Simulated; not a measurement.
# KTaSe3 (built on the sites of a database entry of KTaO3): a soft mode frozen in

Which phase does KTaSe3 (built on the sites of a database entry of KTaO3) fall into along its unstable mode, and how much energy does it gain?

Main program and level: unnamed code; DFT LDA, scalar-relativistic, plane waves, PAW.

The structure was built from a prototype and need not be the compound's stable phase.

### 1. Set-up

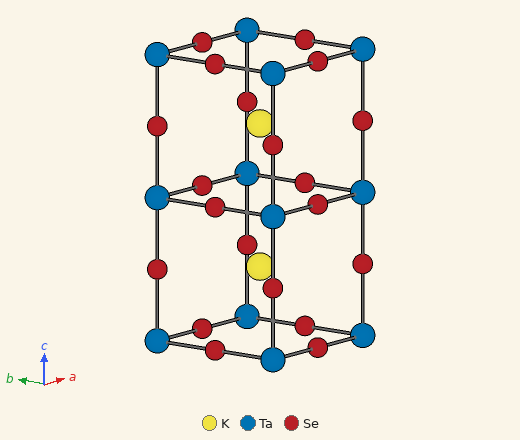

The cell as given, from a free direction (potassium yellow, tantalum blue, selenium red). 1×1×2 cells are drawn. Some periodic images of atoms are drawn too.

As a file:

```cif
data_structure
_symmetry_space_group_name_H-M 'Pm-3m'
_symmetry_Int_Tables_number 221
_cell_length_a 4.9981
_cell_length_b 4.9981
_cell_length_c 4.9981
_cell_angle_alpha 90.000
_cell_angle_beta 90.000
_cell_angle_gamma 90.000
_cell_volume 124.86
loop_
_atom_site_label
_atom_site_type_symbol
_atom_site_symmetry_multiplicity
_atom_site_Wyckoff_symbol
_atom_site_fract_x
_atom_site_fract_y
_atom_site_fract_z
_atom_site_occupancy
K1 K 1 b 0.50000 0.50000 0.50000 1
Ta1 Ta 1 a 0.00000 0.00000 0.00000 1
Se1 Se 3 d 0.50000 0.00000 0.00000 1
```

### 2. Phonons on a q mesh

The cell comes from relaxations at this level that are not shown. Stability and thermal properties need the whole zone. Linear response on a 2×2×2 q mesh gives force constants as far as a supercell of that size would.

The input, input.yaml:

```yaml
crystal:
  lattice:
    - [4.9981413134, 0.0, 0.0]
    - [0.0, 4.9981413134, 0.0]
    - [0.0, 0.0, 4.9981413134]
  atoms:
    - { symbol: K, position: [0.5, 0.5, 0.5] }
    - { symbol: Ta, position: [0.0, 0.0, 0.0] }
    - { symbol: Se, position: [0.5, 0.0, 0.0] }
    - { symbol: Se, position: [0.0, 0.5, 0.0] }
    - { symbol: Se, position: [0.0, 0.0, 0.5] }
kpoints:
  mp_grid: { grid: [6, 6, 6] }
hamiltonian:
  xc: lda
scf:
  occupations: { method: methfessel_paxton, width: 0.15 }
output:
  eigenvalues: true
phonons:
  method: dfpt
  qmesh: [2, 2, 2]
  temperatures: { t_max: 1000, t_step: 50 }
  qpath:
    path:
      - [[0.0, 0.0, 0.0], [0.0, 0.5, 0.0], [0.5, 0.5, 0.0], [0.0, 0.0, 0.0], [0.5, 0.5, 0.5], [0.0, 0.5, 0.0]]
      - [[0.5, 0.5, 0.5], [0.5, 0.5, 0.0]]
    npoints: 10
```

On the command line:

```
$ dft run input.yaml --threads 8 --pin off --max-ram 14336MiB --backend cpu --events-out ev --progress --plain --runs-dir out
```

Numbers of over 12 decimals in the logs are rounded to 6 here.

The program printed:

```text
Engine: dft, x86_64-unknown-linux-gnu
Pseudopotentials: kind: paw
Pseudopotential: K, paw, valence charge 9, recommended cutoff 420 eV (normal), K.paw
Pseudopotential: Ta, paw, valence charge 13, recommended cutoff 420 eV (normal), Ta.paw
Pseudopotential: Se, paw, valence charge 16, recommended cutoff 420 eV (normal), Se.paw
Functional definition: SPW92
  exchange = slater_x
  correlation = pw_c
Crystal: 5 atoms, lattice volume = 124.861 Å³
Basis set: ecut = 420 eV, 2469 PW (Γ), exchange–correlation on 72×72×72 points (8 copies of the dense FFT grid, shifted against one another)
Bands: 42, of which v1, the nominal top of the filled ones, is band 35 counted from 1 (34 counted from 0)
Symmetry: 48 space group operations
k-points: 20 of 216
Non-local potential: K, projectors of the file, l = 0: 3, l = 1: 2, l = 2: 2
Non-local potential: Ta, projectors of the file, l = 0: 3, l = 1: 2, l = 2: 2, l = 3: 1
Non-local potential: Se, projectors of the file, l = 0: 2, l = 1: 2, l = 2: 3, l = 3: 1
PAW form: soft (Blöchl's): semilocal exchange-correlation on the pseudo side does not see the compensation charge
PAW frozen core: K, regenerated for the run's functional, and the local potential with it (the file was generated under x = pbe(κ = 0.804, μ = 0.219515), c = pbe(β = 0.066725))
PAW frozen core: Ta, regenerated for the run's functional, and the local potential with it (the file was generated under x = pbe(κ = 0.804, μ = 0.219515), c = pbe(β = 0.066725))
PAW frozen core: Se, regenerated for the run's functional, and the local potential with it (the file was generated under x = pbe(κ = 0.804, μ = 0.219515), c = pbe(β = 0.066725))
PAW one-centre angular grid: K, 110 points (default); XC on 64 Gauss nodes
PAW one-centre angular grid: Ta, 590 points (default); XC on 64 Gauss nodes
PAW one-centre angular grid: Se, 590 points (default); XC on 64 Gauss nodes
Initial density: superposition of atomic densities (neutral atoms: chi_scale 0, normalization atom), corrected by the library's trained network
Initial wavefunctions: pseudopotential atomic-orbital guess
Functional: x = slater, c = lda
SCF iter   1: F=—  HF=-27332.562336 eV  |F-HF|=—  |Δ(HF+E_count)|=         —  Δρ=5.05e-3  dr2=2.08e-2  ethr=1.77e-3  ⟨swp⟩=6.9  Hψ=3155  notcnv=0
preconditioner: auto → Resta (q_TF=auto, 2.477 Å⁻¹)  ε∞=4.2  [insulator: Δε(μ)=0.262 eV  Ē_g=10.137 eV  σ=0.150 eV  W_gap=0.79  n_scr=26 (ndim 8)  ℏωp=18.2 eV  f_vac=0.050  D(μ)=0.60/eV (n_scr^D=0)  ε∞_Penn≈4.2]
SCF iter   2: F=—  HF=-27332.559732 eV  |F-HF|=—  |Δ(HF+E_count)|=   2.60e-3  S|Δr|=    0.00e0  Δρ=2.76e-3  dr2=4.77e-3  ethr=2.97e-5  ⟨swp⟩=2.7  Hψ=1544  notcnv=0
SCF iter   3: F=—  HF=-27332.559103 eV  |F-HF|=—  |Δ(HF+E_count)|=   6.29e-4  S|Δr|=    0.00e0  Δρ=1.07e-3  dr2=1.31e-3  ethr=6.82e-6  ⟨swp⟩=2.4  Hψ=1452  notcnv=0
SCF iter   4: F=—  HF=-27332.558946 eV  |F-HF|=—  |Δ(HF+E_count)|=   1.57e-4  S|Δr|=    0.00e0  Δρ=1.75e-4  dr2=7.92e-5  ethr=1.88e-6  ⟨swp⟩=2.0  Hψ=883  notcnv=0
SCF iter   5: F=—  HF=-27332.558945 eV  |F-HF|=—  |Δ(HF+E_count)|=   9.06e-7  S|Δr|=    0.00e0  Δρ=4.62e-5  dr2=4.44e-6  ethr=1.13e-7  ⟨swp⟩=2.0  Hψ=1005  notcnv=0
SCF iter   6: F=—  HF=-27332.558942 eV  |F-HF|=—  |Δ(HF+E_count)|=   2.72e-6  S|Δr|=    0.00e0  Δρ=1.63e-5  dr2=4.38e-7  ethr=6.34e-9  ⟨swp⟩=2.0  Hψ=1481  notcnv=0
SCF iter   7: F=—  HF=-27332.558942 eV  |F-HF|=—  |Δ(HF+E_count)|=   1.61e-7  S|Δr|=    0.00e0  Δρ=5.46e-6  dr2=4.45e-8  ethr=6.26e-10  ⟨swp⟩=2.0  Hψ=1480  notcnv=0
SCF iter   8: F=—  HF=-27332.558942 eV  |F-HF|=—  |Δ(HF+E_count)|=   2.42e-8  S|Δr|=    0.00e0  Δρ=1.49e-6  dr2=2.18e-9  ethr=6.35e-11  ⟨swp⟩=2.0  Hψ=1480  notcnv=0
SCF iter   9: F=—  HF=-27332.558942 eV  |F-HF|=—  |Δ(HF+E_count)|=  1.46e-11  S|Δr|=    0.00e0  Δρ=1.79e-7  dr2=4.14e-11  ethr=3.12e-12  ⟨swp⟩=2.0  Hψ=1056  notcnv=0
SCF iter  10: F=-27332.558942 eV  HF=-27332.558942 eV  |F-HF|=3.64e-12  |Δ(HF+E_count)|=  3.64e-12  S|Δr|=    0.00e0  Δρ=3.82e-8  dr2=2.36e-12  ethr=1.00e-12  ⟨swp⟩=8.6  Hψ=4195  notcnv=0
SCF 1 converged in 10 iterations: F = -27332.558942 eV  dr2 = 2.36e-12
  greatest PAW one-centre occupation: 1.000 electrons in one spin orbital (limit 2), on the Ta atom at site 1 (counted from 0), in its partial waves of l = 0
Initial density: read from a saved state, or passed on in memory by an earlier SCF of this step, an earlier step, the calling program or the single point that the run made first
iter 1 solved again at ethr=2.02e-7 eV; its pass at ethr=3.10e-3 eV (dr2=1.41e-4 eV) is discarded
SCF iter   1: F=—  HF=-27332.558945 eV  |F-HF|=—  |Δ(HF+E_count)|=         —  Δρ=5.49e-7  dr2=1.67e-10  ethr=2.02e-7  ⟨swp⟩=3.0  Hψ=5116  notcnv=0
eigensolver tolerance schedule: the retry pair's looser diagonalisation over-reported the residual by 844023.13 of it (diagonalisation noise at an unbounded share of the residual, at the tolerance the schedule requests for it); recorded, not acted on — ethr = c·dr2/N_el stays at c = 1.0e-1
preconditioner: auto → Resta (q_TF=auto, 2.477 Å⁻¹)  ε∞=4.2  [insulator: Δε(μ)=0.261 eV  Ē_g=10.168 eV  σ=0.150 eV  W_gap=0.79  n_scr=26 (ndim 8)  ℏωp=18.2 eV  f_vac=0.043  D(μ)=0.38/eV (n_scr^D=0)  ε∞_Penn≈4.2]
SCF iter   2: F=—  HF=-27332.558942 eV  |F-HF|=—  |Δ(HF+E_count)|=   2.61e-6  S|Δr|=    0.00e0  Δρ=2.72e-7  dr2=8.04e-11  ethr=1.00e-12  ⟨swp⟩=3.8  Hψ=2308  notcnv=0
SCF iter   3: F=—  HF=-27332.558942 eV  |F-HF|=—  |Δ(HF+E_count)|=  4.37e-11  S|Δr|=    0.00e0  Δρ=1.76e-7  dr2=1.87e-11  ethr=1.00e-12  ⟨swp⟩=1.0  Hψ=840  notcnv=0
SCF iter   4: F=-27332.558942 eV  HF=-27332.558942 eV  |F-HF|=7.28e-12  |Δ(HF+E_count)|=  7.28e-12  S|Δr|=    0.00e0  Δρ=1.19e-7  dr2=7.90e-12  ethr=1.00e-12  ⟨swp⟩=4.2  Hψ=2185  notcnv=0
SCF 2 converged in 4 iterations: F = -27332.558942 eV  dr2 = 7.90e-12
phonons: the bands overlap, so this run is a metal and interpolates without the dipole-dipole term. If the crystal is really an insulator or semiconductor, its LO-TO splitting is missing
NSCF: frozen V_eff on 20 k-points
NSCF: frozen V_eff on 64 k-points
DFPT response loops at q = (0, 0, 0) (fractional): preconditioner auto → Kerker (q_TF=auto, 2.477 Å⁻¹) (partly filled bands, converged f_vac=0.043); β = 1.00, the filter's whole step (`scf.mixing.beta` (0.50) is not read by the response loops under this deck's `scf.mixing.preconditioner`; to damp them name `kerker` or `kerker_dos`, under which they read `scf.mixing.beta`, and type it under 1.00, their step now; both keys bind the ground state too); Broyden in place of MSR1
NSCF: frozen V_eff on 128 k-points
DFPT response loops at q = (0, 0, -0.5) (fractional): mixed as the last ones told, above
NSCF: frozen V_eff on 128 k-points
DFPT response loops at q = (0, -0.5, -0.5) (fractional): mixed as the last ones told, above
NSCF: frozen V_eff on 128 k-points
DFPT response loops at q = (-0.5, -0.5, -0.5) (fractional): mixed as the last ones told, above
SCF converged after 10 iterations
Stability not checked: this state was not tested for a lower state beside it, because cold or Methfessel-Paxton smearing, or corrected tetrahedra, fill the levels in a way that the test cannot read (fill_not_monotonic; see scf.lower_state_search)
Free energy (F): -27332.558942 eV
Harris-Foulkes:  -27332.558942 eV  (|F-HF|=3.64e-12)
Internal energy: -27332.566350 eV  (E = F + TS)
E sigma→0 (E₀):  -27332.560794 eV
Entropy (-TS):   0.007408 eV (1.482 meV/atom)
Fermi energy:    8.671122 eV
Step filling:    the computed levels leave a gap of 0.2614 eV = 1.7 smearing widths at the electron count; against every level under it full and every level over it empty, smearing changes F+E_penalty+E_count by +2.296 meV and its σ→0 estimate by +0.445 meV
--- Per-component energies (eV) ---
  E_band       = -1450.006868
  E_kinetic    = 981.051639
  E_local      = -9345.679454  (includes V_loc(G=0)·N_el)
  E_nonlocal   = -1734.220485
  E_hartree    = 4409.706466
  E_xc         = -662.426773
  E_vxc        = -665.441628  (∫ρ·V_xc dr)
  E_paw        = -14370.799676  (= ΣΔE_a)
  E_vpaw       = 494.871909  (= ΣTr[D̂ρ^β])
  E_aug_tail   = -0.001753  (compensation charges beyond the density's cutoff)
  E_ewald      = -6617.364804
  E_core_change = 7.168490  (= ΣΔE_core)
  E_smearing   = 0.007408  (= −TS)
  E_closure    = -0.000000  (closes the sum)
  Σ components = -27332.558942   (vs F -27332.558942, Δ=0.00e0)
--- Band table (eV; the first three rows and the last of 20) ---
  k-point 0: bands = [... 31 lower, 7.2655, 7.6500, 7.6500, 7.6500, 8.0642, 8.0642, 8.0642, 10.0378, ... 3 higher]
  k-point 1: bands = [... 31 lower, 7.0792, 7.0850, 7.6658, 7.7619, 7.7619, 8.8866, 8.8866, 10.0599, ... 3 higher]
  k-point 2: bands = [... 31 lower, 6.1152, 6.7750, 7.6982, 7.7387, 7.7387, 10.0052, 10.0052, 10.0891, ... 3 higher]
  k-point 19: bands = [... 31 lower, 3.9303, 8.7858, 8.7858, 8.7858, 10.7367, 10.7367, 10.7367, 11.8400, ... 3 higher]
--- Phonons (Γ-DFPT): 4 representative perturbations + reference (Σ response iterations 12) ---
  ASR residual: 2.393e-5 → 0.000e0 eV/Å²; symmetrization residual: 1.052e-5 eV/Å²
  ASR residual per site (eV/Å²): 1.79e-5 2.39e-5 8.77e-6 8.77e-6 8.77e-6
  Γ frequencies (cm⁻¹): 0.00 0.00 0.00 51.97 51.97 51.97 70.83 70.83 70.83 81.21 81.21 81.21 232.20 232.20 232.20
--- Phonons (arbitrary-q DFPT): 4 irreducible q on the 2×2×2 mesh ---
  q = [0.0000, 0.0000, 0.0000] (star 1, of the zone-centre solve; hermiticity 1.66e-6, symmetrization 4.13e-12): -0.00 0.00 0.00 51.97 51.97 51.97 70.83 70.83 70.83 81.21 81.21 81.21 232.20 232.20 232.20
  q = [0.0000, 0.0000, -0.5000] (star 3, 9 solved perturbations in 504 linear systems a pass and spin channel, the states on 64 of 216 k-point pairs; hermiticity 7.67e-7, symmetrization 2.50e-12): 14.40 14.40 66.57 66.57 66.65 66.65 82.05 83.65 93.69 95.18 95.18 152.79 230.49 230.49 270.04
  q = [0.0000, -0.5000, -0.5000] (star 3, 9 solved perturbations in 504 linear systems a pass and spin channel, the states on 64 of 216 k-point pairs; hermiticity 1.04e-6, symmetrization 9.59e-13): -49.10 -20.12 66.14 66.14 71.05 91.97 91.97 94.30 94.30 129.33 154.71 154.71 158.28 229.09 287.64
  q = [-0.5000, -0.5000, -0.5000] (star 1, 4 solved perturbations in 184 linear systems a pass and spin channel, the states on 64 of 216 k-point pairs; hermiticity 7.33e-8, symmetrization 4.87e-12): -50.87 -50.87 -50.87 70.89 70.89 70.89 95.94 95.94 130.27 130.27 130.27 155.96 155.96 155.96 303.54
  sum rule: each row above includes the acoustic sum rule's correction from the zone centre's row sums; it moved no ω² by more than (0.35 cm⁻¹)²
  mesh force constants: q→R imaginary residual 2.11e-18; ASR residual 2.393e-5 → 0.000e0 eV/Å²; symmetrization residual 5.329e-15 eV/Å²
  interpolated dispersion: 62 rows × 15 modes
  density of states and harmonic sums: on the 14×14×14 q-mesh, interpolated from the force constants of a 2×2×2 supercell (no non-analytic term)
  largest difference from the sums on the solved wave vectors: F 2.57e-1 eV, S 3.49e-4 and C_V 9.18e-5 eV/K
  zero-point energy: 0.101929 eV/cell   skipped modes (ω ≤ 0): 73, of them read as no rigid motion or as one in doubt: 70 (4.362e-1 modes/cell left out, lowest -50.87 cm⁻¹)   left out of the sums: 2.92e-2 of the cell's modes: C_V's classical limit lies that fraction below 3 k_B per atom; for a crystal, a wire or a layer, F and S can be off by more, and a phonons.interpolated_qmesh denser along its periods is the remedy for the sampling
```

Run time: 39 s. Hardware: 8 threads of AMD EPYC 9R45 (Zen 5), shared host; peak memory 1.4 GiB; 4.5 min of CPU time.

Numbers from this step:

```yaml
volume_per_atom: 24.97 Å³
gap_on_the_k_mesh: 0 eV
sum_rule_residual_before_enforcement: 2.39e-5 eV/Å²
lowest_frequency_on_the_path: -50.87 cm⁻¹
point_group: m-3m
highest_frequency_on_the_path_or_at_a_solved_wavevector: 303.5 cm⁻¹
highest_optical_mode_at_the_zone_centre_no_lo_to_term: 232.2 cm⁻¹
lowest_optical_zone_centre_mode: 51.97 cm⁻¹
lowest_mode_on_the_q_mesh_acoustic_modes_at_gamma_apart: -50.87 cm⁻¹
```

Frequencies (cm⁻¹) solved at each irreducible wavevector; negative means imaginary. Frequencies by wavevector, by row:

```
q in reciprocal lattice units  star  mode 1  mode 2  mode 3  mode 4  mode 13  mode 14  mode 15
                        0 0 0     1       0       0       0      52    232.2    232.2    232.2
                     0 0 -0.5     3    14.4    14.4    66.6    66.6    230.5    230.5      270
                  0 -0.5 -0.5     3   -49.1   -20.1    66.1    66.1    158.3    229.1    287.6
               -0.5 -0.5 -0.5     1   -50.9   -50.9   -50.9    70.9      156      156    303.5
```

Interpolated from a 2×2×2 q mesh. The phonon branches at the labelled points (cm⁻¹):

```
    point  branch 1  branch 2  branch 3  branch 4  branch 12  branch 13  branch 14  branch 15
        Γ         0         0         0        52         81        232        232        232
        X        14        14        67        67        153        230        230        270
        M       -49       -20        66        66        155        158        229        288
        Γ         0         0         0        52         81        232        232        232
        R       -51       -51       -51        71        156        156        156        304
        X        14        14        67        67        153        230        230        270
jump to R       -51       -51       -51        71        156        156        156        304
        M       -49       -20        66        66        155        158        229        288
```

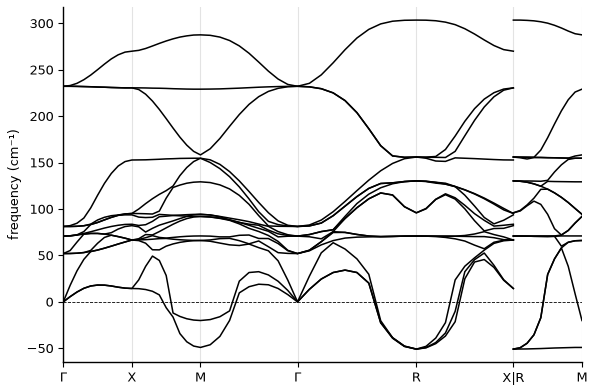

Phonon branches along the path.

Symmetry leaves 4 wavevectors to solve. The lowest mode among them, the acoustic zeros apart, lies at q = (-0.5, -0.5, -0.5) and is imaginary, 50.9i cm⁻¹, so the energy falls along it.

### 3. The mode frozen in, largest atomic shift 0 Å

The mode followed lies at q = (-0.5, -0.5, -0.5) with frequency 50.9i cm⁻¹ and is 3-fold degenerate, the softest among the wavevectors solved. At small amplitude the distorted cell has space group no. 140 by a symmetry search on the positions. The undistorted cell that holds it gives the zero of energy on the same k mesh.

System of this step: KTaSe3 (built on the sites of a database entry of KTaO3). The structure is cubic, space group Pm-3m (No. 221). Conventional cell: a = 4.998 Å, b = 4.998 Å, c = 4.998 Å, α = 90.00°, β = 90.00°, γ = 90.00°. Nearest to K lie 12 Se at 3.53 Å. Nearest to Ta lie 6 Se at 2.50 Å. Nearest to Se lie 2 Ta at 2.50 Å and 4 K at 3.53 Å. Farther neighbours and most contacts between anions are not listed.

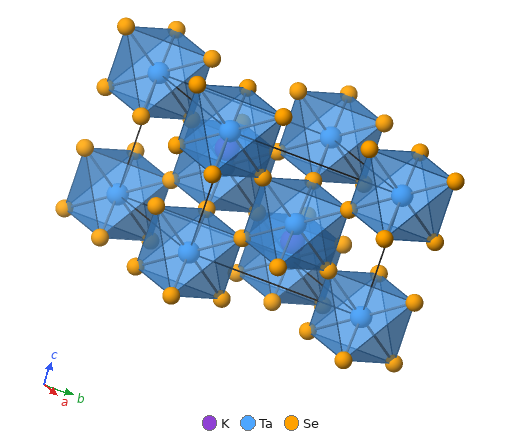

The cell of this step (potassium purple, tantalum blue, selenium orange). Some periodic images of atoms are drawn too.

The input, input.yaml:

```yaml
crystal:
  lattice:
    - [4.9981413134, 4.9981413134, 0.0]
    - [4.9981413134, 0.0, 4.9981413134]
    - [4.9981413134, 0.0, -4.9981413134]
  atoms:
    - { symbol: K, position: [0.5, 0.25, 0.75] }
    - { symbol: K, position: [0.5, 0.75, 0.25] }
    - { symbol: Ta, position: [0.0, 0.0, 0.0] }
    - { symbol: Ta, position: [0.0, 0.5, 0.5] }
    - { symbol: Se, position: [0.0, 0.75, 0.75] }
    - { symbol: Se, position: [0.0, 0.25, 0.25] }
    - { symbol: Se, position: [0.5, 0.75, 0.75] }
    - { symbol: Se, position: [0.5, 0.25, 0.25] }
    - { symbol: Se, position: [0.0, 0.75, 0.25] }
    - { symbol: Se, position: [0.0, 0.25, 0.75] }
kpoints:
  mp_grid: { grid: [6, 6, 6] }
hamiltonian:
  xc: lda
scf:
  occupations: { method: methfessel_paxton, width: 0.15 }
output:
  forces: true
  stress: true
  eigenvalues: true
```

The program printed:

```text
[...]
Crystal: 10 atoms, lattice volume = 249.721 Å³
Basis set: ecut = 420 eV, 4909 PW (Γ)
Bands: 84, of which v1, the nominal top of the filled ones, is band 70 counted from 1 (69 counted from 0)
Symmetry: 96 space group operations
[...]
k-points: 16 of 216
[...]
k-point 0: bands = [... 66 lower, 7.7287, 8.0571, 8.0571, 8.0571, 8.7586, 8.7586, 8.7586, 10.1228, ... 10 higher]
  k-point 1: bands = [... 66 lower, 7.6983, 8.4091, 8.4273, 8.4273, 8.4998, 8.4998, 8.6238, 10.5674, ... 10 higher]
  k-point 2: bands = [... 66 lower, 7.5501, 7.9698, 7.9698, 8.2899, 8.8816, 9.1188, 9.1188, 10.0426, ... 10 higher]
  k-point 15: bands = [... 66 lower, 6.7702, 7.0856, 7.2482, 8.2909, 8.9197, 10.0255, 10.4432, 10.4771, ... 10 higher]
[key lines of the parts left out:]
SCF converged after 7 iterations
Free energy (F): -54665.074817 eV
Fermi energy:    8.485053 eV
P = ⅓ Tr σ = -0.0830 GPa (-0.830 kbar)
```

The job ended after 1.1 s (8 threads; peak memory 1.3 GiB; 6.6 s of CPU time).

This step gave:

```yaml
pressure: -0.08305 GPa
gap_on_the_k_mesh: 0.05202 eV
energy_from_the_undistorted_cell: 0 meV/atom
```

The run ends at a pressure of -0.08 GPa.

### 4. The mode frozen in, largest atomic shift 0.45 Å

The atoms are moved along the unstable eigenvector, the largest shift by 0.45 Å, with the cell fixed.

Changes to input.yaml since step 3:

```diff
@@ -12,6 +12,6 @@
     - { symbol: Se, position: [0.0, 0.25, 0.25] }
-    - { symbol: Se, position: [0.5, 0.75, 0.75] }
-    - { symbol: Se, position: [0.5, 0.25, 0.25] }
-    - { symbol: Se, position: [0.0, 0.75, 0.25] }
-    - { symbol: Se, position: [0.0, 0.25, 0.75] }
+    - { symbol: Se, position: [0.5, 0.7049832656, 0.7950167344] }
+    - { symbol: Se, position: [0.5, 0.2950167344, 0.2049832656] }
+    - { symbol: Se, position: [-0.0900334688, 0.7950167344, 0.2950167344] }
+    - { symbol: Se, position: [0.0900334688, 0.2049832656, 0.7049832656] }
 kpoints:
```

The program printed:

```text
[...]
Crystal: 10 atoms, lattice volume = 249.721 Å³
Basis set: ecut = 420 eV, 4909 PW (Γ)
Bands: 84, of which v1, the nominal top of the filled ones, is band 70 counted from 1 (69 counted from 0)
Symmetry: 16 space group operations
[...]
k-points: 30 of 216
[...]
k-point 0: bands = [... 66 lower, 7.5910, 7.8379, 7.9393, 8.0565, 8.0565, 8.7374, 8.7374, 9.5399, ... 10 higher]
  k-point 1: bands = [... 66 lower, 7.7216, 7.8419, 8.1074, 8.1843, 8.4757, 8.6045, 8.6573, 9.8857, ... 10 higher]
  k-point 2: bands = [... 66 lower, 7.4786, 7.8223, 7.9117, 8.0410, 8.8811, 8.9933, 9.0945, 9.9335, ... 10 higher]
  k-point 29: bands = [... 66 lower, 6.6819, 7.7682, 7.8294, 7.8294, 7.8861, 9.4872, 10.1820, 10.1820, ... 10 higher]
[key lines of the parts left out:]
SCF converged after 7 iterations
Free energy (F): -54665.250492 eV
Fermi energy:    8.361644 eV
P = ⅓ Tr σ = -1.4081 GPa (-14.081 kbar)
```

The job ended after 1.9 s (8 threads; peak memory 1.4 GiB; 13 s of CPU time).

This step gave:

```yaml
pressure: -1.408 GPa
gap_on_the_k_mesh: 0 eV
energy_from_the_undistorted_cell: -17.77 meV/atom
```

The energy, extrapolated to zero smearing, is -17.77 meV/atom against the undistorted cell.

The run ends at a pressure of -1.41 GPa, with forces up to 0.054 eV/Å.

(Continued in part 2 of 2.)

[Logs are printed without paths, hosts, clocks, repeated set-up lines and the standing remarks that a program may print on its own settings, such as how far it seeks lower states.]

[Hosts, paths, dates, database ids (printed as entryN), source tags and the programs' standing remarks are cut or masked in the printed files.]
